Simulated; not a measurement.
**Molecular dynamics, with input and output: CH5B (part 1 of 2)**

CH5B, computed with RKS PBE-D4/def2-SVP.

It belongs to a series of runs on one base structure; here: dynamics from the start.

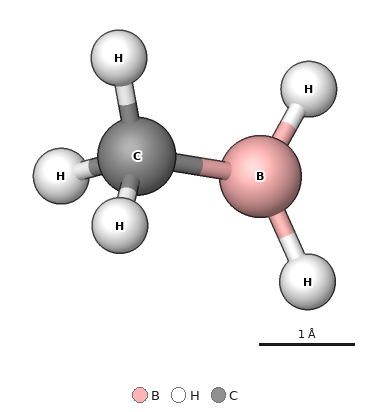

**Figure 1.** The starting structure (ball-and-stick view, seen at a tilt). Bond lengths as drawn: B–C 1.56 Å, B–H 1.22 Å and C–H 1.11 to 1.12 Å.

**Input**
```yaml
crystal:
  periodic: [false, false, false]
  atoms:
    - { symbol: B, position_ang: [-0.017029, 0.02076, -0.012882] }
    - { symbol: H, position_ang: [0.004207, 0.24252, 1.186546] }
    - { symbol: H, position_ang: [1.024159, -0.318927, -0.550477] }
    - { symbol: C, position_ang: [-1.351567, 0.073521, -0.810329] }
    - { symbol: H, position_ang: [-1.742862, -0.96983, -0.675752] }
    - { symbol: H, position_ang: [-2.135871, 0.735564, -0.393295] }
    - { symbol: H, position_ang: [-1.255636, 0.216391, -1.904511] }
basis:
  gaussian: { orbitals: def2-SVP }
hamiltonian:
  xc: pbe
  dispersion: d4
md:
  timestep: 0.5
  n_steps: 150
  ensemble: nvt_langevin
  temperature: 300.0
  initial_velocities: maxwell_boltzmann
  seed: 875675
  friction: 0.02
```

Machine: 1 thread of Arm Neoverse V2, 24 GiB of memory available, shared host.

Launch command:
```bash
dft run input.yaml --threads 1 --pin off --max-ram 2048MiB --backend cpu --events-out ev --progress --plain --runs-dir out
```

**Output**
```
Engine: dft, aarch64-unknown-linux-gnu
Functional definition: PBE
  parameter kappa = 0.804
  parameter beta = 0.06672455060314922
  exchange = pbe_x(kappa = kappa, mu = beta*pi^2/3)
  correlation = pbe_c(beta = beta)
602 factors; their error is unknown
mean field evaluation 1: about -1783.6302 eV, gradient 4.8e1 eV
mean field evaluation 2: about -1777.3314 eV, gradient 6.5e1 eV
mean field evaluation 4: about -1789.7590 eV, gradient 1.3e0 eV
mean field evaluation 8: about -1789.7489 eV, gradient 2.6e-2 eV
mean field -1789.74894641 eV, -65.7720606450 hartree, gradient 3.7e-5 eV, S^2 0.000000; 0 other end points of the search recorded, 0 dependent functions left out
the calculation of the forces begins
reference -1789.74897595 eV, -65.7720617309 hartree; 8, 8 occupied and 45, 45 virtual orbitals, 602 factors
md step     0: t =     0.00 fs  T =   257.1 K  F+E_penalty+E_count = -1789.81025283 eV  E_kin = 0.232668 eV  (22 SCF iters)
these checks for a lower state are left out or cut short: starts, cluster_reference, orbital_swaps, neighbouring_geometries, increment
602 factors; their error is unknown
mean field evaluation 16: about -1789.7602 eV, gradient 1.3e-3 eV
mean field -1789.74338776 eV, -65.7718563686 hartree, gradient 2.3e-5 eV, S^2 0.000000; 0 other end points of the search recorded, 0 dependent functions left out
the calculation of the forces begins
reference -1789.74341736 eV, -65.7718574563 hartree; 8, 8 occupied and 45, 45 virtual orbitals, 602 factors
md step     1: t =     0.50 fs  T =   263.4 K  F+E_penalty+E_count = -1789.80470361 eV  E_kin = 0.238295 eV  (26 SCF iters)
[... from here on the SCF iterations and repeated set-up lines of each step are left out, up to the last step ...]
md step     2: t =     1.00 fs  T =   240.9 K  F+E_penalty+E_count = -1789.78962355 eV  E_kin = 0.217941 eV  (26 SCF iters)
md step     3: t =     1.50 fs  T =   215.3 K  F+E_penalty+E_count = -1789.76906760 eV  E_kin = 0.194834 eV  (26 SCF iters)
md step     4: t =     2.00 fs  T =   169.3 K  F+E_penalty+E_count = -1789.74897415 eV  E_kin = 0.153228 eV  (26 SCF iters)
md step     5: t =     2.50 fs  T =   143.0 K  F+E_penalty+E_count = -1789.73229308 eV  E_kin = 0.129358 eV  (26 SCF iters)
md step     6: t =     3.00 fs  T =   137.4 K  F+E_penalty+E_count = -1789.72046470 eV  E_kin = 0.124296 eV  (26 SCF iters)
md step     7: t =     3.50 fs  T =   136.5 K  F+E_penalty+E_count = -1789.71548027 eV  E_kin = 0.123531 eV  (26 SCF iters)
md step     8: t =     4.00 fs  T =   122.8 K  F+E_penalty+E_count = -1789.71652594 eV  E_kin = 0.111110 eV  (26 SCF iters)
md step     9: t =     4.50 fs  T =   136.3 K  F+E_penalty+E_count = -1789.72030363 eV  E_kin = 0.123329 eV  (26 SCF iters)
md step    10: t =     5.00 fs  T =   147.8 K  F+E_penalty+E_count = -1789.72422031 eV  E_kin = 0.133732 eV  (26 SCF iters)
md step    11: t =     5.50 fs  T =   165.4 K  F+E_penalty+E_count = -1789.72703909 eV  E_kin = 0.149680 eV  (26 SCF iters)
md step    12: t =     6.00 fs  T =   146.7 K  F+E_penalty+E_count = -1789.72633342 eV  E_kin = 0.132732 eV  (26 SCF iters)
md step    13: t =     6.50 fs  T =   145.2 K  F+E_penalty+E_count = -1789.72020569 eV  E_kin = 0.131420 eV  (26 SCF iters)
md step    14: t =     7.00 fs  T =   118.7 K  F+E_penalty+E_count = -1789.71014963 eV  E_kin = 0.107409 eV  (26 SCF iters)
md step    15: t =     7.50 fs  T =   124.7 K  F+E_penalty+E_count = -1789.69865737 eV  E_kin = 0.112786 eV  (26 SCF iters)
md step    16: t =     8.00 fs  T =   114.5 K  F+E_penalty+E_count = -1789.68523661 eV  E_kin = 0.103567 eV  (26 SCF iters)
md step    17: t =     8.50 fs  T =   109.4 K  F+E_penalty+E_count = -1789.67334236 eV  E_kin = 0.099020 eV  (23 SCF iters)
md step    18: t =     9.00 fs  T =   103.8 K  F+E_penalty+E_count = -1789.66976071 eV  E_kin = 0.093912 eV  (26 SCF iters)
md step    19: t =     9.50 fs  T =   120.2 K  F+E_penalty+E_count = -1789.67731096 eV  E_kin = 0.108782 eV  (26 SCF iters)
md step    20: t =    10.00 fs  T =   141.7 K  F+E_penalty+E_count = -1789.69014189 eV  E_kin = 0.128211 eV  (26 SCF iters)
md step    21: t =    10.50 fs  T =   168.6 K  F+E_penalty+E_count = -1789.70304504 eV  E_kin = 0.152575 eV  (26 SCF iters)
md step    22: t =    11.00 fs  T =   168.1 K  F+E_penalty+E_count = -1789.71329444 eV  E_kin = 0.152134 eV  (26 SCF iters)
md step    23: t =    11.50 fs  T =   176.6 K  F+E_penalty+E_count = -1789.71897320 eV  E_kin = 0.159779 eV  (26 SCF iters)
md step    24: t =    12.00 fs  T =   173.1 K  F+E_penalty+E_count = -1789.72191026 eV  E_kin = 0.156634 eV  (26 SCF iters)
md step    25: t =    12.50 fs  T =   203.5 K  F+E_penalty+E_count = -1789.72411109 eV  E_kin = 0.184114 eV  (26 SCF iters)
md step    26: t =    13.00 fs  T =   210.8 K  F+E_penalty+E_count = -1789.72421777 eV  E_kin = 0.190722 eV  (26 SCF iters)
md step    27: t =    13.50 fs  T =   195.1 K  F+E_penalty+E_count = -1789.72035938 eV  E_kin = 0.176572 eV  (26 SCF iters)
md step    28: t =    14.00 fs  T =   186.0 K  F+E_penalty+E_count = -1789.71322362 eV  E_kin = 0.168328 eV  (26 SCF iters)
md step    29: t =    14.50 fs  T =   199.8 K  F+E_penalty+E_count = -1789.70461000 eV  E_kin = 0.180787 eV  (26 SCF iters)
md step    30: t =    15.00 fs  T =   202.3 K  F+E_penalty+E_count = -1789.69288943 eV  E_kin = 0.183002 eV  (26 SCF iters)
md step    31: t =    15.50 fs  T =   196.1 K  F+E_penalty+E_count = -1789.67705982 eV  E_kin = 0.177472 eV  (26 SCF iters)
md step    32: t =    16.00 fs  T =   171.8 K  F+E_penalty+E_count = -1789.65882949 eV  E_kin = 0.155449 eV  (26 SCF iters)
md step    33: t =    16.50 fs  T =   148.3 K  F+E_penalty+E_count = -1789.64113974 eV  E_kin = 0.134208 eV  (26 SCF iters, 3 dispersion substeps)
md step    34: t =    17.00 fs  T =   143.7 K  F+E_penalty+E_count = -1789.62433583 eV  E_kin = 0.129998 eV  (26 SCF iters, 3 dispersion substeps)
md step    35: t =    17.50 fs  T =   109.1 K  F+E_penalty+E_count = -1789.61144191 eV  E_kin = 0.098680 eV  (23 SCF iters, 3 dispersion substeps)
md step    36: t =    18.00 fs  T =   114.4 K  F+E_penalty+E_count = -1789.60726310 eV  E_kin = 0.103501 eV  (26 SCF iters, 3 dispersion substeps)
md step    37: t =    18.50 fs  T =   144.0 K  F+E_penalty+E_count = -1789.61559940 eV  E_kin = 0.130329 eV  (26 SCF iters, 3 dispersion substeps)
md step    38: t =    19.00 fs  T =   176.9 K  F+E_penalty+E_count = -1789.63331356 eV  E_kin = 0.160081 eV  (26 SCF iters, 3 dispersion substeps)
md step    39: t =    19.50 fs  T =   216.7 K  F+E_penalty+E_count = -1789.65377176 eV  E_kin = 0.196106 eV  (26 SCF iters, 3 dispersion substeps)
md step    40: t =    20.00 fs  T =   264.6 K  F+E_penalty+E_count = -1789.67028764 eV  E_kin = 0.239459 eV  (26 SCF iters, 3 dispersion substeps)
md step    41: t =    20.50 fs  T =   271.7 K  F+E_penalty+E_count = -1789.67799502 eV  E_kin = 0.245795 eV  (26 SCF iters, 3 dispersion substeps)
md step    42: t =    21.00 fs  T =   253.4 K  F+E_penalty+E_count = -1789.67272162 eV  E_kin = 0.229253 eV  (26 SCF iters, 3 dispersion substeps)
md step    43: t =    21.50 fs  T =   255.3 K  F+E_penalty+E_count = -1789.65408443 eV  E_kin = 0.231006 eV  (26 SCF iters, 3 dispersion substeps)
md step    44: t =    22.00 fs  T =   256.4 K  F+E_penalty+E_count = -1789.62634796 eV  E_kin = 0.231958 eV  (26 SCF iters, 3 dispersion substeps)
md step    45: t =    22.50 fs  T =   214.5 K  F+E_penalty+E_count = -1789.59640308 eV  E_kin = 0.194091 eV  (26 SCF iters, 3 dispersion substeps)
md step    46: t =    23.00 fs  T =   182.1 K  F+E_penalty+E_count = -1789.57611725 eV  E_kin = 0.164808 eV  (26 SCF iters, 3 dispersion substeps)
md step    47: t =    23.50 fs  T =   170.8 K  F+E_penalty+E_count = -1789.57368608 eV  E_kin = 0.154584 eV  (26 SCF iters, 3 dispersion substeps)
md step    48: t =    24.00 fs  T =   176.7 K  F+E_penalty+E_count = -1789.58582393 eV  E_kin = 0.159900 eV  (26 SCF iters, 3 dispersion substeps)
md step    49: t =    24.50 fs  T =   206.1 K  F+E_penalty+E_count = -1789.60886489 eV  E_kin = 0.186522 eV  (26 SCF iters, 3 dispersion substeps)
md step    50: t =    25.00 fs  T =   274.7 K  F+E_penalty+E_count = -1789.64180308 eV  E_kin = 0.248570 eV  (26 SCF iters, 3 dispersion substeps)
md step    51: t =    25.50 fs  T =   318.0 K  F+E_penalty+E_count = -1789.67313502 eV  E_kin = 0.287708 eV  (26 SCF iters, 3 dispersion substeps)
md step    52: t =    26.00 fs  T =   356.8 K  F+E_penalty+E_count = -1789.69606748 eV  E_kin = 0.322854 eV  (26 SCF iters, 3 dispersion substeps)
md step    53: t =    26.50 fs  T =   353.4 K  F+E_penalty+E_count = -1789.70864821 eV  E_kin = 0.319789 eV  (23 SCF iters, 3 dispersion substeps)
md step    54: t =    27.00 fs  T =   339.5 K  F+E_penalty+E_count = -1789.71070253 eV  E_kin = 0.307207 eV  (26 SCF iters, 3 dispersion substeps)
md step    55: t =    27.50 fs  T =   350.2 K  F+E_penalty+E_count = -1789.70399913 eV  E_kin = 0.316878 eV  (26 SCF iters, 3 dispersion substeps)
md step    56: t =    28.00 fs  T =   317.7 K  F+E_penalty+E_count = -1789.69145497 eV  E_kin = 0.287478 eV  (26 SCF iters, 3 dispersion substeps)
md step    57: t =    28.50 fs  T =   324.3 K  F+E_penalty+E_count = -1789.67632730 eV  E_kin = 0.293411 eV  (26 SCF iters, 3 dispersion substeps)
md step    58: t =    29.00 fs  T =   338.2 K  F+E_penalty+E_count = -1789.66206347 eV  E_kin = 0.306014 eV  (26 SCF iters, 3 dispersion substeps)
md step    59: t =    29.50 fs  T =   296.9 K  F+E_penalty+E_count = -1789.65407584 eV  E_kin = 0.268664 eV  (26 SCF iters, 3 dispersion substeps)
md step    60: t =    30.00 fs  T =   281.9 K  F+E_penalty+E_count = -1789.65183476 eV  E_kin = 0.255080 eV  (26 SCF iters, 3 dispersion substeps)
md step    61: t =    30.50 fs  T =   292.9 K  F+E_penalty+E_count = -1789.65418398 eV  E_kin = 0.265039 eV  (26 SCF iters, 3 dispersion substeps)
md step    62: t =    31.00 fs  T =   316.7 K  F+E_penalty+E_count = -1789.66305052 eV  E_kin = 0.286587 eV  (26 SCF iters, 3 dispersion substeps)
md step    63: t =    31.50 fs  T =   316.9 K  F+E_penalty+E_count = -1789.67448095 eV  E_kin = 0.286761 eV  (26 SCF iters, 3 dispersion substeps)
md step    64: t =    32.00 fs  T =   317.5 K  F+E_penalty+E_count = -1789.68688260 eV  E_kin = 0.287287 eV  (26 SCF iters, 3 dispersion substeps)
md step    65: t =    32.50 fs  T =   322.8 K  F+E_penalty+E_count = -1789.70028208 eV  E_kin = 0.292078 eV  (26 SCF iters, 3 dispersion substeps)
md step    66: t =    33.00 fs  T =   321.5 K  F+E_penalty+E_count = -1789.71374428 eV  E_kin = 0.290914 eV  (25 SCF iters, 3 dispersion substeps)
md step    67: t =    33.50 fs  T =   340.8 K  F+E_penalty+E_count = -1789.72477777 eV  E_kin = 0.308342 eV  (26 SCF iters, 3 dispersion substeps)
md step    68: t =    34.00 fs  T =   335.1 K  F+E_penalty+E_count = -1789.72851132 eV  E_kin = 0.303217 eV  (26 SCF iters, 3 dispersion substeps)
md step    69: t =    34.50 fs  T =   341.0 K  F+E_penalty+E_count = -1789.72235099 eV  E_kin = 0.308537 eV  (26 SCF iters, 3 dispersion substeps)
md step    70: t =    35.00 fs  T =   295.4 K  F+E_penalty+E_count = -1789.70391652 eV  E_kin = 0.267322 eV  (25 SCF iters, 3 dispersion substeps)
md step    71: t =    35.50 fs  T =   266.2 K  F+E_penalty+E_count = -1789.67382501 eV  E_kin = 0.240847 eV  (23 SCF iters, 3 dispersion substeps)
md step    72: t =    36.00 fs  T =   207.8 K  F+E_penalty+E_count = -1789.63810810 eV  E_kin = 0.188009 eV  (26 SCF iters, 3 dispersion substeps)
md step    73: t =    36.50 fs  T =   183.8 K  F+E_penalty+E_count = -1789.60656542 eV  E_kin = 0.166347 eV  (26 SCF iters, 3 dispersion substeps)
md step    74: t =    37.00 fs  T =   165.7 K  F+E_penalty+E_count = -1789.58642508 eV  E_kin = 0.149952 eV  (26 SCF iters, 3 dispersion substeps)
md step    75: t =    37.50 fs  T =   160.7 K  F+E_penalty+E_count = -1789.58072573 eV  E_kin = 0.145394 eV  (26 SCF iters, 3 dispersion substeps)
md step    76: t =    38.00 fs  T =   170.9 K  F+E_penalty+E_count = -1789.58855702 eV  E_kin = 0.154638 eV  (26 SCF iters, 3 dispersion substeps)
md step    77: t =    38.50 fs  T =   189.3 K  F+E_penalty+E_count = -1789.60799722 eV  E_kin = 0.171245 eV  (26 SCF iters, 3 dispersion substeps)
md step    78: t =    39.00 fs  T =   197.9 K  F+E_penalty+E_count = -1789.63144676 eV  E_kin = 0.179038 eV  (26 SCF iters, 3 dispersion substeps)
md step    79: t =    39.50 fs  T =   232.7 K  F+E_penalty+E_count = -1789.65333556 eV  E_kin = 0.210558 eV  (26 SCF iters, 3 dispersion substeps)
md step    80: t =    40.00 fs  T =   251.5 K  F+E_penalty+E_count = -1789.67123063 eV  E_kin = 0.227524 eV  (26 SCF iters, 3 dispersion substeps)
md step    81: t =    40.50 fs  T =   220.0 K  F+E_penalty+E_count = -1789.68094718 eV  E_kin = 0.199054 eV  (26 SCF iters, 3 dispersion substeps)
md step    82: t =    41.00 fs  T =   241.1 K  F+E_penalty+E_count = -1789.68321664 eV  E_kin = 0.218136 eV  (26 SCF iters, 3 dispersion substeps)
md step    83: t =    41.50 fs  T =   224.1 K  F+E_penalty+E_count = -1789.67893212 eV  E_kin = 0.202728 eV  (26 SCF iters, 3 dispersion substeps)
md step    84: t =    42.00 fs  T =   234.1 K  F+E_penalty+E_count = -1789.67041143 eV  E_kin = 0.211780 eV  (26 SCF iters, 3 dispersion substeps)
md step    85: t =    42.50 fs  T =   216.0 K  F+E_penalty+E_count = -1789.66100163 eV  E_kin = 0.195409 eV  (26 SCF iters, 3 dispersion substeps)
md step    86: t =    43.00 fs  T =   243.7 K  F+E_penalty+E_count = -1789.65195788 eV  E_kin = 0.220481 eV  (25 SCF iters, 3 dispersion substeps)
md step    87: t =    43.50 fs  T =   214.0 K  F+E_penalty+E_count = -1789.64169032 eV  E_kin = 0.193593 eV  (25 SCF iters, 3 dispersion substeps)
md step    88: t =    44.00 fs  T =   212.2 K  F+E_penalty+E_count = -1789.63294793 eV  E_kin = 0.192034 eV  (25 SCF iters, 3 dispersion substeps)
md step    89: t =    44.50 fs  T =   192.1 K  F+E_penalty+E_count = -1789.62890367 eV  E_kin = 0.173797 eV  (23 SCF iters, 3 dispersion substeps)
md step    90: t =    45.00 fs  T =   191.6 K  F+E_penalty+E_count = -1789.63003699 eV  E_kin = 0.173377 eV  (25 SCF iters, 3 dispersion substeps)
md step    91: t =    45.50 fs  T =   209.8 K  F+E_penalty+E_count = -1789.63855861 eV  E_kin = 0.189821 eV  (25 SCF iters, 3 dispersion substeps)
md step    92: t =    46.00 fs  T =   233.4 K  F+E_penalty+E_count = -1789.65438253 eV  E_kin = 0.211155 eV  (25 SCF iters, 3 dispersion substeps)
md step    93: t =    46.50 fs  T =   228.6 K  F+E_penalty+E_count = -1789.67458766 eV  E_kin = 0.206844 eV  (25 SCF iters, 3 dispersion substeps)
md step    94: t =    47.00 fs  T =   255.2 K  F+E_penalty+E_count = -1789.69458100 eV  E_kin = 0.230920 eV  (25 SCF iters, 3 dispersion substeps)
md step    95: t =    47.50 fs  T =   305.9 K  F+E_penalty+E_count = -1789.70880014 eV  E_kin = 0.276765 eV  (25 SCF iters, 3 dispersion substeps)
md step    96: t =    48.00 fs  T =   325.5 K  F+E_penalty+E_count = -1789.71496524 eV  E_kin = 0.294475 eV  (25 SCF iters, 3 dispersion substeps)
md step    97: t =    48.50 fs  T =   318.9 K  F+E_penalty+E_count = -1789.71059750 eV  E_kin = 0.288536 eV  (25 SCF iters, 3 dispersion substeps)
md step    98: t =    49.00 fs  T =   287.2 K  F+E_penalty+E_count = -1789.69434786 eV  E_kin = 0.259882 eV  (25 SCF iters, 3 dispersion substeps)
md step    99: t =    49.50 fs  T =   240.2 K  F+E_penalty+E_count = -1789.66981471 eV  E_kin = 0.217324 eV  (25 SCF iters, 3 dispersion substeps)
md step   100: t =    50.00 fs  T =   228.4 K  F+E_penalty+E_count = -1789.64518263 eV  E_kin = 0.206642 eV  (25 SCF iters, 3 dispersion substeps)
md step   101: t =    50.50 fs  T =   182.7 K  F+E_penalty+E_count = -1789.62683537 eV  E_kin = 0.165283 eV  (25 SCF iters, 3 dispersion substeps)
md step   102: t =    51.00 fs  T =   175.1 K  F+E_penalty+E_count = -1789.61698514 eV  E_kin = 0.158457 eV  (25 SCF iters, 3 dispersion substeps)
md step   103: t =    51.50 fs  T =   190.3 K  F+E_penalty+E_count = -1789.61701254 eV  E_kin = 0.172157 eV  (25 SCF iters, 3 dispersion substeps)
md step   104: t =    52.00 fs  T =   205.9 K  F+E_penalty+E_count = -1789.62617027 eV  E_kin = 0.186309 eV  (25 SCF iters, 3 dispersion substeps)
md step   105: t =    52.50 fs  T =   233.9 K  F+E_penalty+E_count = -1789.64226330 eV  E_kin = 0.211674 eV  (25 SCF iters, 3 dispersion substeps)
md step   106: t =    53.00 fs  T =   270.9 K  F+E_penalty+E_count = -1789.66371963 eV  E_kin = 0.245138 eV  (25 SCF iters, 3 dispersion substeps)
md step   107: t =    53.50 fs  T =   277.9 K  F+E_penalty+E_count = -1789.68526810 eV  E_kin = 0.251478 eV  (25 SCF iters, 3 dispersion substeps)
md step   108: t =    54.00 fs  T =   291.5 K  F+E_penalty+E_count = -1789.70023382 eV  E_kin = 0.263728 eV  (23 SCF iters, 3 dispersion substeps)
md step   109: t =    54.50 fs  T =   293.6 K  F+E_penalty+E_count = -1789.70518666 eV  E_kin = 0.265694 eV  (25 SCF iters, 3 dispersion substeps)
md step   110: t =    55.00 fs  T =   324.6 K  F+E_penalty+E_count = -1789.70139404 eV  E_kin = 0.293697 eV  (25 SCF iters, 3 dispersion substeps)
md step   111: t =    55.50 fs  T =   282.8 K  F+E_penalty+E_count = -1789.69069639 eV  E_kin = 0.255871 eV  (25 SCF iters, 3 dispersion substeps)
md step   112: t =    56.00 fs  T =   312.8 K  F+E_penalty+E_count = -1789.67747740 eV  E_kin = 0.283046 eV  (25 SCF iters, 3 dispersion substeps)
md step   113: t =    56.50 fs  T =   334.5 K  F+E_penalty+E_count = -1789.66594940 eV  E_kin = 0.302693 eV  (25 SCF iters, 3 dispersion substeps)
md step   114: t =    57.00 fs  T =   349.3 K  F+E_penalty+E_count = -1789.66023017 eV  E_kin = 0.316016 eV  (25 SCF iters, 3 dispersion substeps)
md step   115: t =    57.50 fs  T =   359.1 K  F+E_penalty+E_count = -1789.66236432 eV  E_kin = 0.324961 eV  (25 SCF iters, 3 dispersion substeps)
md step   116: t =    58.00 fs  T =   356.3 K  F+E_penalty+E_count = -1789.67014993 eV  E_kin = 0.322350 eV  (25 SCF iters, 3 dispersion substeps)
md step   117: t =    58.50 fs  T =   405.1 K  F+E_penalty+E_count = -1789.68395660 eV  E_kin = 0.366577 eV  (25 SCF iters, 3 dispersion substeps)
md step   118: t =    59.00 fs  T =   405.6 K  F+E_penalty+E_count = -1789.70062674 eV  E_kin = 0.366979 eV  (25 SCF iters, 3 dispersion substeps)
```

Time and hardware: the PBE-D4/def2-SVP dynamics run behind this (7 atoms in its input) took 1.8 min (wall time) on one thread of Arm Neoverse V2. The machine was shared, and the program was a development build.
